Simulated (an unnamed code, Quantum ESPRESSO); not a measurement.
# 1T-BiTeBr, 1 layer: the energy at a withheld member of a series

How the rows were computed: Quantum ESPRESSO 7.5, PBE, GBRV ultrasoft. Cell and atoms are first relaxed; each strained cell is then held and the atoms relax in it. A periodic run with 15 Å of vacuum in the starting cell and a dipole correction gives the vacuum levels, and bands follow along a path. The bands are repeated with spin-orbit coupling and fully relativistic files. The series steps biaxial strain. Energies count from the lowest.

```tsv
biaxial strain	energy (eV)
-4 %	0.0623
-3 %	0.0344
-2 %	0.0150
-1 %	0.0037
0 %	0.0000
1 %	0.0036
2 %	0.0140
3 %	0.0309
```

**Question.** What is the energy at 4 %?

**Fit.** The rows at 2 % and 3 % give a slope of (0.0309 − (0.0140))/(3 − (2)) = 0.0169, so a straight line gives 0.0478 eV. A parabola through these and the row at 1 % gives 0.0543 eV.

What the calculation gave: 0.0539 eV. The line misses by −0.0061 and the parabola by +0.0004 eV. The parabola does better.

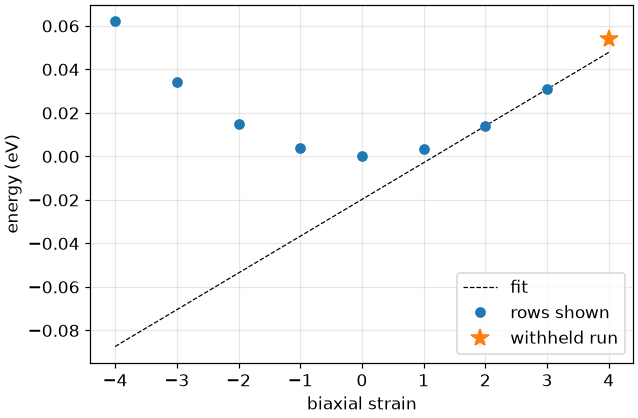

The rows shown, the fit and the withheld run.

**Limits.** Semilocal gaps are too small; the 1×1 cell can't ripple over many cells under compression as a free sheet would. These values are without spin-orbit coupling.

Wall times in the study that this comes from, which may hold more runs than are used here (BiTeBr, 3 atoms), all on 4 MPI ranks of Arm Neoverse V2, shared host:

| program | run | level | k-mesh | cutoff | runs | wall time |
| --- | --- | --- | --- | --- | --- | --- |
| Quantum ESPRESSO's pw.x | relaxation of atoms | PBE | 12×12×1 | 50 Ry | 9 | 36 s to 3.9 min each |
| Quantum ESPRESSO's pw.x | SCF | PBE | 12×12×1 | 40 Ry | 9 | 46 to 72 s each |
| Quantum ESPRESSO's pp.x | post-processing | PBE | – | – | 9 | 1.1 s each |
| Quantum ESPRESSO's pw.x | bands at fixed density | PBE | – | 40 Ry | 9 | 17 to 24 s each |
| Quantum ESPRESSO's pw.x | SCF | PBE, spin-orbit | 6×6×1 | 68 Ry | 9 | 57 to 63 s each |
| Quantum ESPRESSO's pw.x | bands at fixed density | PBE, spin-orbit | – | 68 Ry | 9 | 2 to 2.2 min each |

Each time is that of one step. Some steps read the files of earlier runs, which need not all be listed here.

[Logs are printed without paths, hosts, clocks, repeated set-up lines and the standing remarks that a program may print on its own settings, such as how far it seeks lower states.]
